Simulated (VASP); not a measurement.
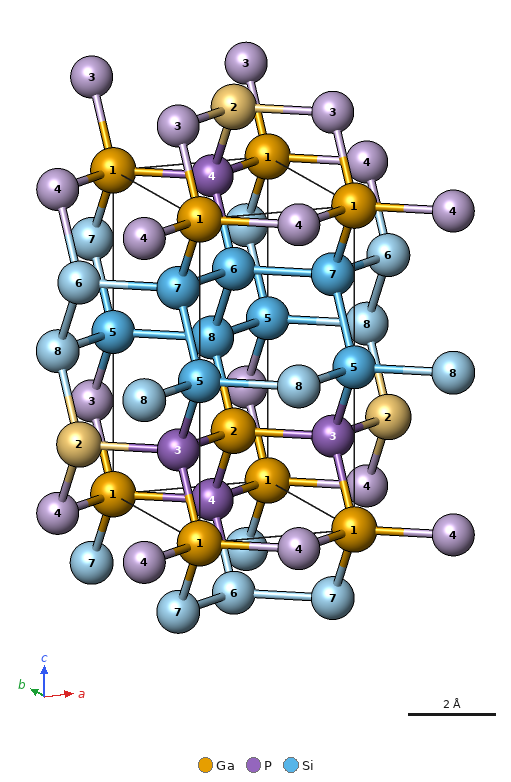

The structure as given in the input (ball-and-stick view of the cell of the calculation, seen slightly off an axis; neighbours outside the cell are drawn fainter; atoms are numbered from 1 in the order of the input). Near neighbours in the crystal (not all of them lie inside the picture): Ga has 3 P at 2.36 Å and 1 Si at 2.36 Å; P has 3 Ga at 2.36 Å and 1 Si at 2.36 Å; Si has 1 P at 2.36 Å and 3 Si at 2.36 Å; Si has 1 Ga at 2.36 Å and 3 Si at 2.36 Å.

## Run report: GaSi₂P, potential calculation (part 1 of 2)

The run: potential calculation of GaSi₂P (interface cell, 8 atoms in the cell). Method and program: Kohn-Sham DFT of a periodic cell, LDA, VASP PAW LDA potentials, recommended, no spin polarisation (VASP 6.6.1).

INCAR:
```
PREC     = Accurate       # precision mode
ENCUT    = 220            # plane-wave cutoff, eV
EDIFF    = 1E-7           # SCF threshold, eV
ISMEAR   = 0              # smearing method
SIGMA    = 0.05           # smearing width, eV
LREAL    = False          # projectors in reciprocal space
LASPH    = True           # aspherical terms in the spheres
NELM     = 80             # most SCF steps
ALGO     = Normal         # electronic algorithm
ISIF     = 2              # what is computed and relaxed
LWAVE    = False          # write WAVECAR
LCHARG   = True           # write CHGCAR
GGA      = CA             # functional
LVHAR    = True         
KPAR     = 2
```

KPOINTS:
```
Automatic mesh
0
Gamma
  3 2 2
```

POSCAR:
```
GaSi2P
1.0
    3.8520799298      0.0000000000      0.0000000000
    0.0000000000      5.4476636800      0.0000000000
    0.0000000000      0.0000000000      7.7041652367
Ga P Si
2 2 4
Direct
    0.0000000000      0.0000000000      0.0000000000
    0.5000000000      0.5000000000      0.2503999354
    0.0000000000      0.2500000000      0.2503999354
    0.5000000000      0.7500000000      0.0000000000
    0.0000000000      0.0000000000      0.5007998708
    0.5000000000      0.5000000000      0.7503999354
    0.0000000000      0.2500000000      0.7503999354
    0.5000000000      0.7500000000      0.5007998708
```

Launched with:
```bash
cat potpaw_LDA.64/Ga_d/POTCAR potpaw_LDA.64/P/POTCAR potpaw_LDA.64/Si/POTCAR > POTCAR
mpirun -np 2 vasp_std > vasp.out
```

OSZICAR:
```
N       E                     dE             d eps       ncg     rms          rms(c)
DAV:   1     0.216332509738E+03    0.21633E+03   -0.15156E+04   504   0.109E+03
DAV:   2    -0.168495029271E+02   -0.23318E+03   -0.22738E+03   541   0.276E+02
DAV:   3    -0.436868251573E+02   -0.26837E+02   -0.25362E+02   609   0.836E+01
DAV:   4    -0.446321097804E+02   -0.94528E+00   -0.94121E+00   627   0.169E+01
DAV:   5    -0.446584206379E+02   -0.26311E-01   -0.26265E-01   635   0.260E+00    0.114E+01
DAV:   6    -0.437384024023E+02    0.92002E+00   -0.13226E+00   713   0.130E+01    0.688E+00
DAV:   7    -0.434658667180E+02    0.27254E+00   -0.10395E+00   595   0.518E+00    0.116E+00
DAV:   8    -0.434611195061E+02    0.47472E-02   -0.13410E-01   640   0.365E+00    0.404E-01
DAV:   9    -0.434606467127E+02    0.47279E-03   -0.86993E-03   643   0.761E-01    0.127E-01
DAV:  10    -0.434606571517E+02   -0.10439E-04   -0.96605E-04   634   0.205E-01    0.498E-02
DAV:  11    -0.434606811565E+02   -0.24005E-04   -0.74758E-05   619   0.646E-02    0.270E-02
DAV:  12    -0.434606860295E+02   -0.48730E-05   -0.13060E-05   698   0.478E-02    0.103E-02
DAV:  13    -0.434606867728E+02   -0.74328E-06   -0.43969E-06   628   0.378E-02    0.275E-03
DAV:  14    -0.434606867992E+02   -0.26409E-07   -0.67376E-07   601   0.109E-02
   1 F= -.43460687E+02 E0= -.43460687E+02  d E =-.122748E-12
```

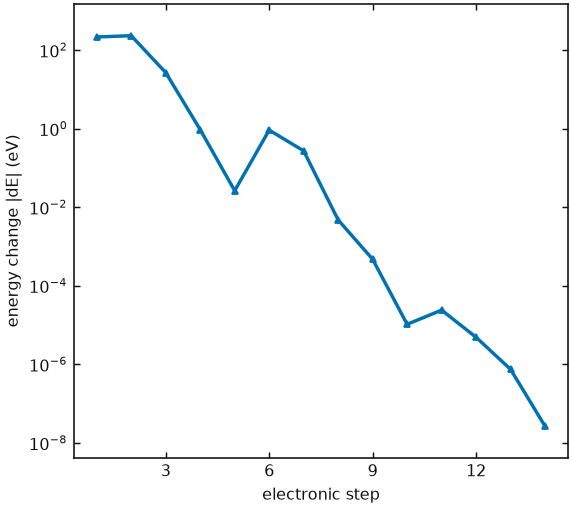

Convergence of the self-consistent field: energy change |dE| against the electronic step. It takes 14 electronic steps. The density is held fixed in the first few steps, and dE rises again when its update begins.

Parts of OUTCAR:
```
PREC = Accurate
   ENCUT = 220
   EDIFF = 1E-7
   ISMEAR = 0
   LREAL = False
   LASPH = True
   NELM = 80
   ISIF = 2
   GGA = CA

 ion  position               nearest neighbor table
   1  0.000  0.000  0.000-   7 2.36   4 2.36   4 2.36   3 2.36
   2  0.500  0.500  0.250-   3 2.36   3 2.36   4 2.36   8 2.36
   3  0.000  0.250  0.250-   2 2.36   2 2.36   1 2.36   5 2.36
   4  0.500  0.750  0.000-   6 2.36   1 2.36   1 2.36   2 2.36
   5  0.000  0.000  0.501-   7 2.36   8 2.36   8 2.36   3 2.36
   6  0.500  0.500  0.750-   8 2.36   4 2.36   7 2.36   7 2.36
   7  0.000  0.250  0.750-   5 2.36   1 2.36   6 2.36   6 2.36
   8  0.500  0.750  0.501-   6 2.36   5 2.36   5 2.36   2 2.36

  LATTYP: Found a simple orthorhombic cell.
 ALAT       =     3.8520799298
 B/A-ratio  =     1.4142135624
 C/A-ratio  =     2.0000013959

  Lattice vectors:

 A1 = (   3.8520799298,   0.0000000000,   0.0000000000)
 A2 = (   0.0000000000,   5.4476636800,   0.0000000000)
 A3 = (   0.0000000000,   0.0000000000,   7.7041652367)

Analysis of symmetry for initial positions (statically):
=====================================================================
 Subroutine PRICEL returns:
 Original cell was already a primitive cell.

 Routine SETGRP: Setting up the symmetry group for a
 simple orthorhombic supercell.

 Subroutine GETGRP returns: Found  2 space group operations
 (whereof  2 operations were pure point group operations)
 out of a pool of  8 trial point group operations.

The static configuration has the point symmetry C_1h.

Analysis of symmetry for dynamics (positions and initial velocities):
=====================================================================
 Subroutine PRICEL returns:
 Original cell was already a primitive cell.

 Routine SETGRP: Setting up the symmetry group for a
 simple orthorhombic supercell.

 Subroutine GETGRP returns: Found  2 space group operations
 (whereof  2 operations were pure point group operations)
 out of a pool of  8 trial point group operations.

The dynamic configuration has the point symmetry C_1h.

 Subroutine INISYM returns: Found  2 space group operations
 (whereof  2 operations are pure point group operations),
 and found     1 'primitive' translations

----------------------------------------------------------------------------------------

                                     Primitive cell

  volume of cell :     161.6706

  direct lattice vectors                    reciprocal lattice vectors
     3.852079930  0.000000000  0.000000000     0.259600013  0.000000000  0.000000000
     0.000000000  5.447663680  0.000000000     0.000000000  0.183564930  0.000000000
     0.000000000  0.000000000  7.704165237     0.000000000  0.000000000  0.129799916

  length of vectors
     3.852079930  5.447663680  7.704165237     0.259600013  0.183564930  0.129799916

  position of ions in fractional coordinates (direct lattice)
     0.000000000  0.000000000  0.000000000
     0.500000000  0.500000000  0.250399935
     0.000000000  0.250000000  0.250399935
     0.500000000  0.750000000  0.000000000
     0.000000000  0.000000000  0.500799871
     0.500000000  0.500000000  0.750399935
     0.000000000  0.250000000  0.750399935
     0.500000000  0.750000000  0.500799871

  ion indices of the primitive-cell ions
   primitive index   ion index
                 1           1
                 2           2
                 3           3
                 4           4
                 5           5
                 6           6
                 7           7
                 8           8

----------------------------------------------------------------------------------------

 KPOINTS: Automatic mesh

Automatic generation of k-mesh.
 Grid dimensions read from file:
 generate k-points for:    3    2    2

 Generating k-lattice:

  Cartesian coordinates                     Fractional coordinates (reciprocal lattice)
     0.086533338  0.000000000  0.000000000     0.333333333  0.000000000  0.000000000
     0.000000000  0.091782465  0.000000000     0.000000000  0.500000000  0.000000000
     0.000000000  0.000000000  0.064899958     0.000000000  0.000000000  0.500000000

  Length of vectors
     0.086533338  0.091782465  0.064899958

  Shift w.r.t. Gamma in fractional coordinates (k-lattice)
     0.000000000  0.000000000  0.000000000

 Subroutine IBZKPT returns following result:
 ===========================================

 Found      8 irreducible k-points:

 Following reciprocal coordinates:
            Coordinates               Weight
  0.000000  0.000000  0.000000      1.000000
  0.333333  0.000000  0.000000      2.000000
  0.000000  0.500000  0.000000      1.000000
  0.333333  0.500000  0.000000      2.000000
  0.000000  0.000000  0.500000      1.000000
  0.333333  0.000000  0.500000      2.000000
  0.000000  0.500000  0.500000      1.000000
  0.333333  0.500000  0.500000      2.000000
   k-points           NKPTS =      8   k-points in BZ     NKDIM =      8   number of bands    NBANDS=     31
   number of dos      NEDOS =    301   number of ions     NIONS =      8
   total plane-waves  NPLWV =  22400
   dimension x,y,z NGX =    20 NGY =   28 NGZ =   40
   dimension x,y,z NGXF=    40 NGYF=   56 NGZF=   80
   ions per type =               2   2   4
   NGX,Y,Z   is equivalent  to a cutoff of   8.63,  8.54,  8.63 a.u.
   NGXF,Y,Z  is equivalent  to a cutoff of  17.26, 17.09, 17.26 a.u.
 SYSTEM =  unknown system
   PREC   = accura    normal or accurate (medium, high low for compatibility)
   ISTART =      0    job   : 0-new  1-cont  2-samecut
   ICHARG =      2    charge: 1-file 2-atom 10-const
   ISPIN  =      1    spin polarized calculation?
   LNONCOLLINEAR =      F non collinear calculations
   LSORBIT =      F    spin-orbit coupling
   LASPH  =      T    aspherical Exc in radial PAW
   ENCUT  =  220.0 eV  16.17 Ry    4.02 a.u.   4.66  6.59  9.32*2*pi/ulx,y,z
   NELM   =     80;   NELMIN=  2; NELMDL= -5     # of ELM steps
   EDIFF  = 0.1E-06   stopping-criterion for ELM
   LREAL  =      F    real-space projection
   EDIFFG = 0.1E-05   stopping-criterion for IOM
   NSW    =      0    number of steps for IOM
   IBRION =     -1    ionic relax: 0-MD 1-quasi-New 2-CG
   NFREE  =      0    steps in history (QN), initial steepest desc. (CG)
   ISIF   =      2    stress and relaxation
   ISYM   =      2    0-nonsym 1-usesym 2-fastsym
   POTIM  = 0.5000    time-step for ionic-motion
   TEBEG  =    0.0;   TEEND  =   0.0 temperature during run
   PSTRESS=    0.0 pullay stress
   NELECT =      52.0000    total number of electrons
   NUPDOWN=      -1.0000    fix difference up-down
   EMIN   =  10.00;   EMAX   =-10.00  energy-range for DOS
   EFERMI =   0.00;   METHOD = LEGACY
   ISMEAR =     0;   SIGMA  =   0.05  broadening in eV -4-tet -1-fermi 0-gaus
   EFERMI_NEDOS =   21; number of points for ismear=-14 and -15
   IALGO  =     38    algorithm
   IMIX   =      4    mixing-type and parameters
     AMIX     =   0.40;   BMIX     =  1.00
     AMIX_MAG =   1.60;   BMIX_MAG =  1.00
  volume/ion in A,a.u.               =      20.21       136.38
  Fermi-wavevector in a.u.,A,eV,Ry     =   1.121671  2.119651 17.118118  1.258146
  Thomas-Fermi vector in A             =   2.258326
   LORBIT       =      0    0 simple, 1 ext, 2 COOP (PROOUT), +10 PAW based schemes
   GGA     = CA    functional components
   LHFCALC =     F    Hartree Fock is set to
   AEXX    =    0.0000 exact exchange contribution
   IVDW    =     0    specifies the selected vdW correction
   LEPSILON=     F    determine dielectric tensor
   LRPA    =     F    only Hartree local field effects (RPA)
 non-spin polarized calculation
 Gauss-broadening in eV      SIGMA  =   0.05
  energy-cutoff  :      220.00
  volume of cell :      161.67
 maximum number of plane-waves:      1210
 NGX is ok and might be reduce to    18
   NGX =  9   NGY = 13   NGZ = 19

 number of electron      51.9999807 magnetization

 Free energy of the ion-electron system (eV)
  ---------------------------------------------------
  ext. energy  EPLUGINS =         0.00000000
  ---------------------------------------------------
  free energy    TOTEN  =       -43.46068680 eV

  energy without entropy =      -43.46068680  energy(sigma->0) =      -43.46068680

 E-fermi :   5.5191     XC(G=0):  -9.8649     alpha+bet :-11.4246

 val. band max:        5.2758495097   @ k =   0.0000   0.0000   0.0000
 cond. band min:       6.1258139518   @ k =   0.0000   0.0000   0.0000
 fundamental gap:      0.8499644421
 Fermi energy:         5.5191375925
```

Timing: the VASP run behind this (8 atoms in its input) needed 6.7 s of wall time on 2 MPI ranks of Intel Xeon Platinum 8259CL (Skylake/Cascade Lake). The host was shared, so the time is rough.
